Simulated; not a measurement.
# Calculations on SiH2SCl

### Relaxation

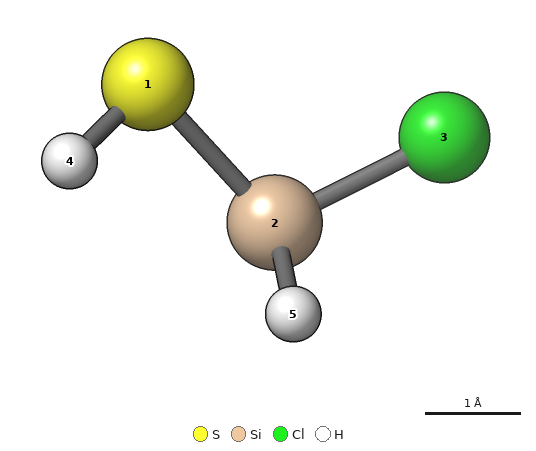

This is the input geometry for a relaxation of SiH2SCl (multiplicity 2). Style: ball-and-stick. Shown at a tilt.

The run was meant to prepare an end point of a later path (torsion) calculation, from a guessed geometry; whether the relaxed structure still is that end point isn't judged here.

Level of theory: UKS B3LYP-D4/STO-3G.

The input:
```yaml
crystal:
  periodic: [false, false, false]
  atoms:
    - { symbol: S, position_ang: [-1.4419, 0.1365, -0.2467] }
    - { symbol: Si, position_ang: [0.6483, 0.146, -0.3413] }
    - { symbol: Cl, position_ang: [1.3305, 1.804, 0.6231] }
    - { symbol: H, position_ang: [-1.6014, -1.1161, -0.4823] }
    - { symbol: H, position_ang: [1.1144, -1.0439, 0.4058] }
magnetization:
  spin_polarized: true
  initial_magnetization: 1
basis:
  gaussian: { orbitals: STO-3G }
hamiltonian:
  xc: b3lyp
  dispersion: d4
relax:
  f_tol: 0.015
  max_steps: 40
output:
  orbitals: {}
```

Command:
```bash
dft run input.yaml --threads 1 --pin off --max-ram 2048MiB --backend cpu --events-out ev --progress --plain --runs-dir out
```

Question: Where does the relaxation end?

Answer: The atom that moves furthest after the best rigid fit is Si2 (0.075 Å). Largest moves by element: Si 0.075 Å, H 0.055 Å, S 0.055 Å, Cl 0.054 Å. Near-neighbour distances that change, for instance: Si2–Cl3 2.036 → 2.129 Å, S1–H4 1.285 → 1.363 Å, S1–Si2 2.092 → 2.141 Å, Si2–H5 1.480 → 1.468 Å. Among the angles between lasting bonds that change: Cl3–Si2–H5 108.1° → 103.5°, Si2–S1–H4 96.9° → 92.5°, S1–Si2–Cl3 108.5° → 105.5°. Over 6 geometry steps the energy falls by 25.1 kJ/mol. The largest force component goes from 3.1 to 0.002 eV/Å. The run took 12 s on 1 thread of Intel(R) Xeon(R) Platinum 8375C CPU @ 2.90GHz (Ice Lake), on a shared host, peak memory 0.15 GiB.

History of the run:

| step | E − E(0), kJ/mol | largest force component, eV/Å |
| --- | --- | --- |
| 0 | 0.00 | 3.1445 |
| 1 | -19.21 | 0.7287 |
| 2 | -22.65 | 0.6307 |
| 3 | -25.00 | 0.0942 |
| 4 | -25.07 | 0.0277 |
| 5 | -25.08 | 0.0356 |
| 6 | -25.08 | 0.0020 |

Final geometry:

```xyz
5

S    -1.4754    0.1783   -0.2571
Si    0.6591    0.1157   -0.4090
Cl    1.3549    1.8141    0.6706
H    -1.5892   -1.1649   -0.4602
H     1.1005   -1.0167    0.4142
```

The end point in the same view:

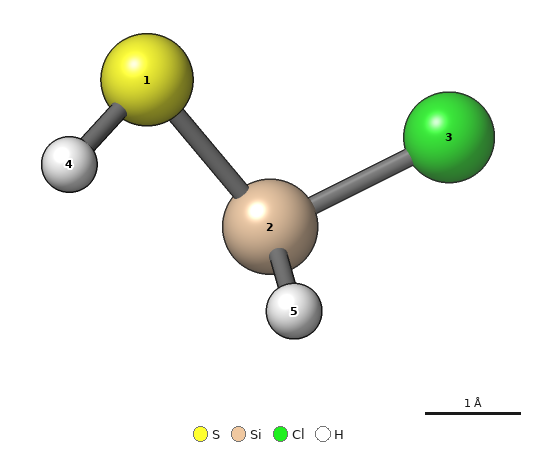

Limits of the set-up: STO-3G is a minimal basis, so the numbers are rough.

### Relaxation

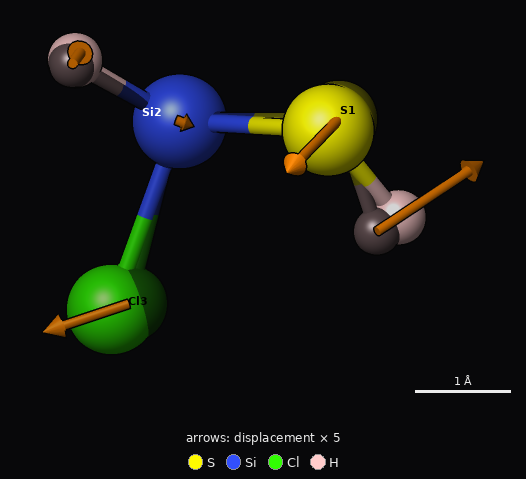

This is a relaxation of SiH2SCl (multiplicity 2). The starting structure is drawn faded, the final one solid; orange arrows show the displacements, 5 times their true length. The two geometries are superimposed by the best rigid fit.

Style: ball-and-stick. Shown at a tilt.

The run was meant to prepare an end point of a later path (torsion) calculation, from a guessed geometry; whether the relaxed structure still is that end point isn't judged here.

Computed with UKS B3LYP-D4/STO-3G. Set-up: collinear spin; force threshold 0.015 eV/Å; at most 40 steps.

### What happened in the run?

Over 7 accepted moves (8 points after the start) the energy falls by 7.16 kcal/mol. The largest force component goes from 3 to 0.0041 eV/Å. The line search rejected the trial step at point 2 of the run, counted from 0. The atom that moves furthest after the best rigid fit is an H atom (0.31 Å). Largest moves by element: H 0.31 Å, S 0.28 Å, Cl 0.20 Å, Si 0.04 Å. Near-neighbour distances that change, for instance: Cl–Si 2.036 → 2.138 Å, H–S 1.285 → 1.361 Å, S–Si 2.092 → 2.127 Å, H–Si 1.480 → 1.463 Å. Bond angles that change, for instance: Cl–Si–H 108.1° → 103.8°, S–Si–H 106.7° → 104.0°. Among other motions, groups turn about S–Si by about 30°. The run took 18 s on 1 thread of Intel(R) Xeon(R) Platinum 8375C CPU @ 2.90GHz (Ice Lake), with other jobs on the host, peak memory 0.15 GiB.

Limits of the set-up: STO-3G is a minimal basis, so the numbers are rough.

### Path

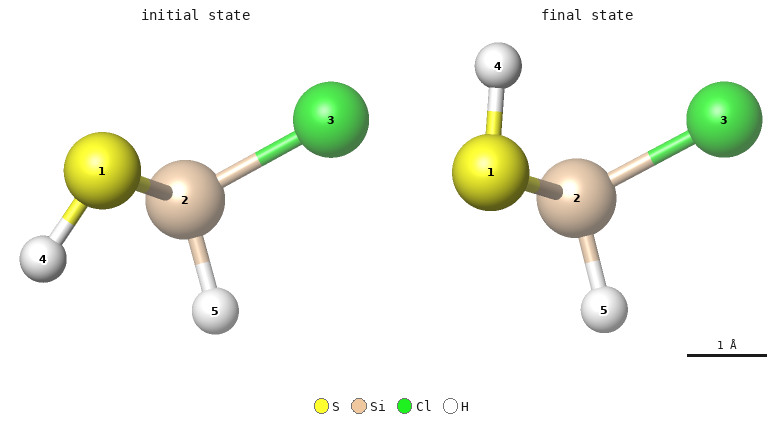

The two relaxed end points of a path for SiH2SCl (multiplicity 2). Style: ball-and-stick. Shown at a tilt.

All numbers below come from UKS B3LYP-D4/STO-3G.

The input:
```yaml
crystal:
  periodic: [false, false, false]
  atoms:
    - { symbol: S, position_ang: [-1.475504, 0.177864, -0.256621] }
    - { symbol: Si, position_ang: [0.658969, 0.115669, -0.409291] }
    - { symbol: Cl, position_ang: [1.354717, 1.814697, 0.669412] }
    - { symbol: H, position_ang: [-1.58913, -1.165425, -0.459176] }
    - { symbol: H, position_ang: [1.100847, -1.016306, 0.414276] }
magnetization:
  spin_polarized: true
  initial_magnetization: 1
basis:
  gaussian: { orbitals: STO-3G }
hamiltonian:
  xc: b3lyp
  dispersion: d4
neb:
  order_check: false
  images: 9
  f_tol: 0.05
  max_iterations: 60
  initial_path: idpp
  final_atoms:
    - { symbol: S, position_ang: [-1.26402138, -0.86818785, -0.05872473] }
    - { symbol: Si, position_ang: [0.72913804, -0.18528239, -0.35214569] }
    - { symbol: Cl, position_ang: [0.91284482, 1.78375769, 0.46148817] }
    - { symbol: H, position_ang: [-1.8514483, 0.21004215, -0.64676129] }
    - { symbol: H, position_ang: [1.52338582, -1.0138306, 0.55474353] }
```

Run as
```bash
dft run input.yaml --threads 1 --pin off --max-ram 2048MiB --backend cpu --events-out ev --progress --plain --runs-dir out
```

### What barrier does the band find between them, and by what path?

Forward barrier 0.124 eV, backward barrier 0.210 eV, with image 5 at the top; the reaction energy is −0.086 eV. The motion is a rotation about the S1–Si2 bond by about 150°. No bond forms or breaks between the ends. Among the angles between lasting bonds that change up to the highest image: S1–Si2–H5 106.4° → 109.2°, S1–Si2–Cl3 105.5° → 107.6°. The band converged in 6 iterations, with a climbing image at the top. At the top, the vibrational analysis gives one imaginary mode (281i cm⁻¹), as a transition state must have.

Energies of the converged images:

```json
{"image": "0", "path (Å)": "0.00", "E (eV)": "0.000"}
{"image": "1", "path (Å)": "0.23", "E (eV)": "0.010"}
{"image": "2", "path (Å)": "0.47", "E (eV)": "0.036"}
{"image": "3", "path (Å)": "0.70", "E (eV)": "0.073"}
{"image": "4", "path (Å)": "0.94", "E (eV)": "0.108"}
{"image": "5", "path (Å)": "1.17", "E (eV)": "0.124"}
{"image": "6", "path (Å)": "1.42", "E (eV)": "0.101"}
{"image": "7", "path (Å)": "1.66", "E (eV)": "0.042"}
{"image": "8", "path (Å)": "1.91", "E (eV)": "-0.024"}
{"image": "9", "path (Å)": "2.15", "E (eV)": "-0.070"}
{"image": "10", "path (Å)": "2.40", "E (eV)": "-0.086"}
```

The geometry at the top of the path:

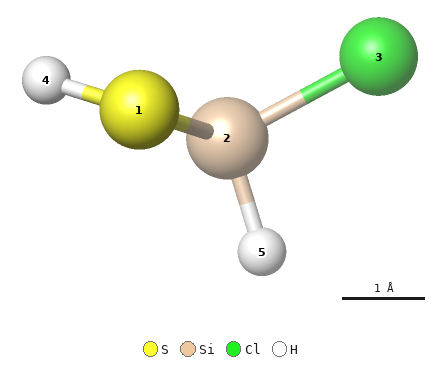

Limits of the set-up: STO-3G is a minimal basis, so the numbers are rough.
